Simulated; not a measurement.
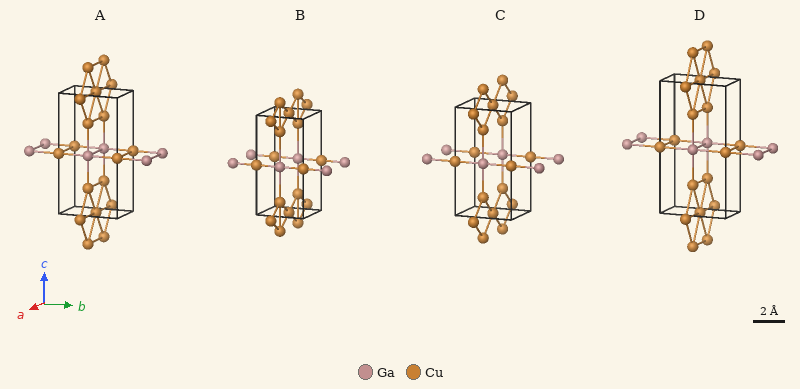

4 geometries from one relaxation of solid GaCu₄ (a generated structure, set up in Pmmm) (coarse preliminary run), in shuffled order. A ball-and-stick model of the cell of the calculation, seen slightly off an axis.

Computed with an electronic-structure code, DFT PBE, scalar-relativistic, plane waves, PAW. (plane-wave cutoff 420 eV; k-point mesh 6 × 6 × 4; occupations gaussian; smearing width 0.1 eV; no spin polarisation; cell and atoms relaxed; force threshold 0.04 eV/Å; at most 70 steps)

Put them in the order of the run, from the start to the converged end.

B, C, A, D. They are steps 0, 4, 8, 19, at +3350 meV per atom, +668 meV per atom, +420 meV per atom relative to the last. The largest moves relative to the cell, 0.78 Å, are those of Cu atoms. Ga stays in place. Cell: a 3.105 → 2.494 Å (−19.7 %), b 3.374 → 4.718 Å (+39.8 %), c 6.738 → 8.959 Å (+33.0 %). Volume +49.3 %. Near-neighbour distances that change, for instance: Cu–Cu 1.962 → 4.164 Å, Cu–Ga 1.687 → 2.359 Å, Cu–Cu 3.105 → 2.494 Å, Ga–Ga 3.105 → 2.494 Å. Bonds break: Cu–Cu (1.96 → 4.16 Å). Bond angles that change, for instance: Cu–Cu–Cu 115.4° → 61.8°, Cu–Cu–Cu 64.6° → 118.2°, Ga–Cu–Cu 122.3° → 149.1°. The space group stays Pmmm (No. 47). After 16 accepted moves (19 points after the start) the energy has fallen by 3350 meV per atom. The largest force component goes from 15 to 0.0023 eV/Å. Pressure: 113.18 GPa at the start and 0.09 GPa at the end. At 3 points the geometry stayed and the basis and grid were re-selected for the new cell (energy shift of 179 meV per atom at most each time). Cost: 5.8 min on 1 thread of Intel(R) Xeon(R) Processor @ 2.70GHz, with other jobs on the host, peak memory 0.54 GiB.
